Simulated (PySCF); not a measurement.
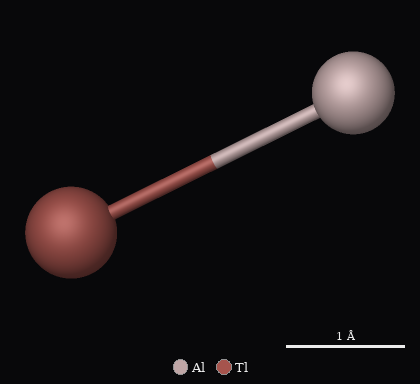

A diatomic species, drawn at its PBE0/def2-SVPD (UKS) bond length. State: charge −1, quartet. Singly occupied orbitals: π↑↑ σ↑. Program: PySCF 2.14.0; Al def2-SVPD, Tl def2-SVPD with ECP60; scalar-relativistic core potentials.

Give the equilibrium distance, the harmonic wavenumber and the dissociation energy to ground-configuration atoms with BHandHLYP/def2-SVPD (UKS); CCSD(T)/def2-SVPD (UHF); CCSD/def2-SVPD (UHF); HF/def2-SVPD (UHF); M06/def2-SVPD (UKS); PBE/def2-SVPD (UKS); PBE0/def2-SVPD (UKS); SCS-MP2/def2-SVPD (UHF); r2SCAN/def2-SVPD (UKS).

The species is AlTl(-).

```csv
level,r_e (Å),ω_e (cm⁻¹),D_e (eV)
BHandHLYP/def2-SVPD (UKS),2.716,228,2.27
CCSD(T)/def2-SVPD (UHF),2.734,224,2.41
CCSD/def2-SVPD (UHF),2.730,227,2.29
HF/def2-SVPD (UHF),2.746,227,1.65
M06/def2-SVPD (UKS),2.755,221,2.75
PBE/def2-SVPD (UKS),2.753,211,2.68
PBE0/def2-SVPD (UKS),2.719,226,2.53
SCS-MP2/def2-SVPD (UHF),2.693,245,2.22
r2SCAN/def2-SVPD (UKS),2.718,223,2.63
```
